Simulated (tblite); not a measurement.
**CH7BFNSi (SMILES C[SiH2]B(N)F): GFN2-xTB**

What is the vertical ionisation energy of CH7BFNSi at GFN2-xTB? Input form: a Python script.

The calculation is run with tblite 0.8.0.

## 1. The molecule

CH7BFNSi has 12 atoms, charge 0, and is taken as a singlet. SMILES: `C[SiH2]B(N)F`. The coordinates come from a PBE0-D4/def2-TZVP relaxation. This is one conformer, not always the lowest.

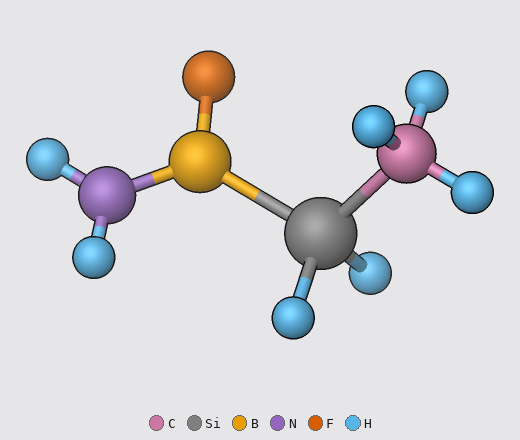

The structure, seen from a chosen angle (carbon pink, silicon grey, boron amber, nitrogen purple, fluorine orange, hydrogen blue).

## 2. Energy and gradient at GFN2-xTB

Contents of start.xyz:

```xyz
12
start geometry
C     -1.831300     0.418600    -0.759800
Si    -0.523600    -0.728100    -0.051000
B      1.017300     0.297700     0.785900
N      2.354000     0.047600     0.487900
F      0.755000     1.274900     1.675000
H     -1.415300     1.038800    -1.556800
H     -2.670200    -0.147100    -1.170200
H     -2.214800     1.082400     0.018400
H     -0.000300    -1.627400    -1.124400
H     -1.147500    -1.610900     0.978700
H      3.111700     0.556100     0.916500
H      2.641900    -0.657700    -0.166200
```

Contents of calc.py:

```python
import json
import numpy as np
from tblite.interface import Calculator
from tblite.interface import symbols_to_numbers

symbols = list(map(str, np.loadtxt("start.xyz", skiprows=2, usecols=0, dtype=str, ndmin=1)))
numbers = np.array(symbols_to_numbers(symbols))
positions = np.loadtxt("start.xyz", skiprows=2, usecols=(1, 2, 3), ndmin=2) / 0.529177210903

tb = Calculator("GFN2-xTB", numbers, positions, charge=0, uhf=0)
tb.set("verbosity", 0)
tb.set("accuracy", 0.1)
tb.add("spin-polarization", 1.0)
wfn = tb.singlepoint()

print(f"E(total): {wfn.get('energy') * 27.211386:.8f} eV")
eps = np.atleast_2d(wfn.get("orbital-energies")) * 27.211386
occ = np.atleast_2d(wfn.get("orbital-occupations"))
filled = occ.sum(axis=0) if eps.shape[0] == 1 else occ[0]
homo = np.nonzero(filled > 0.5)[0].max()
print(f"HOMO {eps[0, homo]:.4f} eV")
if homo + 1 < eps.shape[1]:
    print(f"LUMO {eps[0, homo + 1]:.4f} eV, gap {eps[0, homo + 1] - eps[0, homo]:.4f} eV")
mu = wfn.get("dipole") * 2.541746
print(f"|mu|: {np.linalg.norm(mu):.4f} D, components " + " ".join(f"{c:.4f}" for c in mu))
q = wfn.get("charges")
g = wfn.get("gradient")
print("atom     charge      dE/dx        dE/dy        dE/dz   (Eh/bohr)")
for i, s in enumerate(symbols):
    print(f"{s:<2}{i + 1:<3} {q[i]:9.4f} {g[i, 0]:12.7f} {g[i, 1]:12.7f} {g[i, 2]:12.7f}")
print(f"gradient norm {np.linalg.norm(g):.6f} Eh/bohr")
out = {k: np.asarray(wfn.get(k)).tolist() for k in ("energy", "gradient", "charges", "dipole", "orbital-energies", "orbital-occupations")}
out.update(symbols=symbols, positions=(positions * 0.529177210903).tolist())
json.dump(out, open("results.json", "w"))
```

Launch:

```
$ python calc.py
```

Log:

```text
E(total): -445.76691843 eV
HOMO -9.8641 eV
LUMO -5.7022 eV, gap 4.1620 eV
|mu|: 2.3830 D, components 2.1251 -0.3214 -1.0291
atom     charge      dE/dx        dE/dy        dE/dz   (Eh/bohr)
C 1     -0.1995    0.0076871   -0.0042584    0.0039772
Si2      0.3896   -0.0213809    0.0043101   -0.0127693
B 3      0.3034    0.0096893    0.0069673    0.0080199
N 4     -0.3436    0.0062956   -0.0035183   -0.0036597
F 5     -0.3199   -0.0048114    0.0014436    0.0010528
H 6      0.0227    0.0027800    0.0013421   -0.0022470
H 7      0.0244   -0.0019056   -0.0036912   -0.0008099
H 8      0.0286   -0.0003576    0.0016936    0.0037505
H 9     -0.1286    0.0043062   -0.0022381   -0.0029112
H 10    -0.1133   -0.0001747   -0.0020241    0.0057285
H 11     0.1735   -0.0007773    0.0009581    0.0008838
H 12     0.1628   -0.0013506   -0.0009848   -0.0010156
gradient norm 0.033985 Eh/bohr
```

Run time: 0.41 s. Hardware: 1 thread of Intel Xeon at 2.50GHz (Skylake/Cascade Lake), shared host.

## 3. The doublet cation, same level

Contents of job.py:

```python
import json
import numpy as np
from tblite.interface import Calculator

symbols = ["C", "Si", "B", "N", "F", "H", "H", "H", "H", "H", "H", "H"]
numbers = np.array([6, 14, 5, 7, 9, 1, 1, 1, 1, 1, 1, 1])
positions = np.array([  # bohr
    [-3.460655, 0.791039, -1.435814],
    [-0.989461, -1.375910, -0.096376],
    [1.922418, 0.562571, 1.485136],
    [4.448415, 0.089951, 0.921997],
    [1.426743, 2.409212, 3.165291],
    [-2.674529, 1.963047, -2.941926],
    [-5.045947, -0.277979, -2.211358],
    [-4.185365, 2.045440, 0.034771],
    [-0.000567, -3.075340, -2.124808],
    [-2.168461, -3.044160, 1.849475],
    [5.880261, 1.050877, 1.731934],
    [4.992467, -1.242873, -0.314072],
])

calculator = Calculator("GFN2-xTB", numbers, positions, charge=1, uhf=1)
calculator.set("accuracy", 0.1)
calculator.add("spin-polarization", 1.0)
res = calculator.singlepoint()

print(f"total energy: {res.get('energy') * 27.211386:.8f} eV")
eps = np.atleast_2d(res.get("orbital-energies")) * 27.211386
occ = np.atleast_2d(res.get("orbital-occupations"))
filled = occ.sum(axis=0) if eps.shape[0] == 1 else occ[0]
homo = np.nonzero(filled > 0.5)[0].max()
print("  MO   occupation   energy/eV")
for i in range(max(0, homo - 4), min(eps.shape[1], homo + 5)):
    print(f"{i + 1:4d} {filled[i]:10.4f} {eps[0, i]:12.4f}")
mu = res.get("dipole") * 2.541746
print(f"Dipole moment: {np.linalg.norm(mu):.4f} D, components " + " ".join(f"{c:.4f}" for c in mu))
q = res.get("charges")
g = res.get("gradient")
print("atom     charge      dE/dx        dE/dy        dE/dz   (Eh/bohr)")
for i, s in enumerate(symbols):
    print(f"{s:<2}{i + 1:<3} {q[i]:9.4f} {g[i, 0]:12.7f} {g[i, 1]:12.7f} {g[i, 2]:12.7f}")
print(f"gradient norm {np.linalg.norm(g):.6f} Eh/bohr")
out = {k: np.asarray(res.get(k)).tolist() for k in ("energy", "gradient", "charges", "dipole", "orbital-energies", "orbital-occupations")}
out.update(symbols=symbols, positions=(positions * 0.529177210903).tolist())
json.dump(out, open("results.json", "w"))
```

Launch:

```
$ python job.py
```

Log:

```text
------------------------------------------------------------
  cycle        total energy    energy error   density error
------------------------------------------------------------
      1     -15.58919887710  -1.5745323E+01   2.2679588E-01
      2     -15.69043411508  -1.0123524E-01   1.6178365E-01
      3     -15.85112217440  -1.6068806E-01   1.0962606E-01
      4     -15.90558038986  -5.4458215E-02   7.1254242E-02
      5     -15.90546205666   1.1833320E-04   5.0542406E-02
      6     -15.91068252132  -5.2204647E-03   2.7433212E-02
      7     -15.91125225060  -5.6972927E-04   1.1478550E-02
      8     -15.91178903786  -5.3678726E-04   5.7996821E-03
      9     -15.91187805783  -8.9019970E-05   2.6549653E-03
     10     -15.91190840277  -3.0344939E-05   1.2083620E-03
     11     -15.91190862960  -2.2683473E-07   6.3501470E-04
     12     -15.91190999855  -1.3689498E-06   3.3494210E-04
     13     -15.91191047634  -4.7778498E-07   7.3591700E-05
     14     -15.91191048967  -1.3335136E-08   3.3408391E-05
     15     -15.91191049053  -8.5706731E-10   8.1047496E-06
     16     -15.91191049056  -3.5235814E-11   1.6328834E-06
------------------------------------------------------------

 total:                                   0.024 sec
total energy: -432.98513836 eV
  MO   occupation   energy/eV
  11     1.0000     -17.5868
  12     1.0000     -17.4181
  13     1.0000     -16.7642
  14     1.0000     -16.5533
  15     1.0000     -15.9818
  16     0.0000     -12.0231
  17     0.0000     -10.4583
  18     0.0000      -9.8452
  19     0.0000      -9.5027
Dipole moment: 2.5830 D, components 2.1727 -1.3718 -0.2630
atom     charge      dE/dx        dE/dy        dE/dz   (Eh/bohr)
C 1     -0.2189   -0.0027225   -0.0120051   -0.0009224
Si2      0.5058    0.0178759    0.0274387    0.0080501
B 3      0.3821   -0.0404613   -0.0306555   -0.0239804
N 4     -0.2943    0.0377557    0.0032190    0.0010394
F 5     -0.2003    0.0051542    0.0245285    0.0215511
H 6      0.1086    0.0035161   -0.0010695    0.0002579
H 7      0.1186   -0.0036620    0.0003465   -0.0017682
H 8      0.1136    0.0022391   -0.0011665    0.0025596
H 9     -0.0081   -0.0051397   -0.0058683   -0.0054663
H 10     0.0104   -0.0076978   -0.0052928   -0.0018171
H 11     0.2565   -0.0012479   -0.0013182   -0.0012410
H 12     0.2258   -0.0056099    0.0018432    0.0017374
gradient norm 0.085078 Eh/bohr
```

It took 0.37 s on 1 thread of Intel Xeon at 2.50GHz (Skylake/Cascade Lake), shared host.

## 4. What came out

At GFN2-xTB:

| quantity | value |
| --- | --- |
| singlet CH7BFNSi: total energy | -16.38163 Eh |
| singlet CH7BFNSi: dipole moment | 2.38 D |
| singlet CH7BFNSi: HOMO energy | -9.86 eV |
| singlet CH7BFNSi: LUMO energy | -5.70 eV |
| singlet CH7BFNSi: HOMO–LUMO gap | 4.16 eV |
| singlet CH7BFNSi: largest force on an atom | 1.300 eV/Å |
| doublet cation: total energy | -15.91191 Eh |
| doublet cation: HOMO energy (α spin) | -15.98 eV |
| doublet cation: LUMO energy (α spin) | -12.02 eV |
| doublet cation: largest force on an atom | 2.887 eV/Å |
| vertical ionisation energy (to the doublet cation) | 12.782 eV |

**Reading.** Removing an electron at fixed nuclei costs 12.78 eV (295 kcal/mol). The largest force (singlet CH7BFNSi) is 1.30 eV/Å: the shape isn't a stationary point for this species at this level. xTB total energies overstate such differences by several eV unless an empirical shift is taken off; none is applied here.
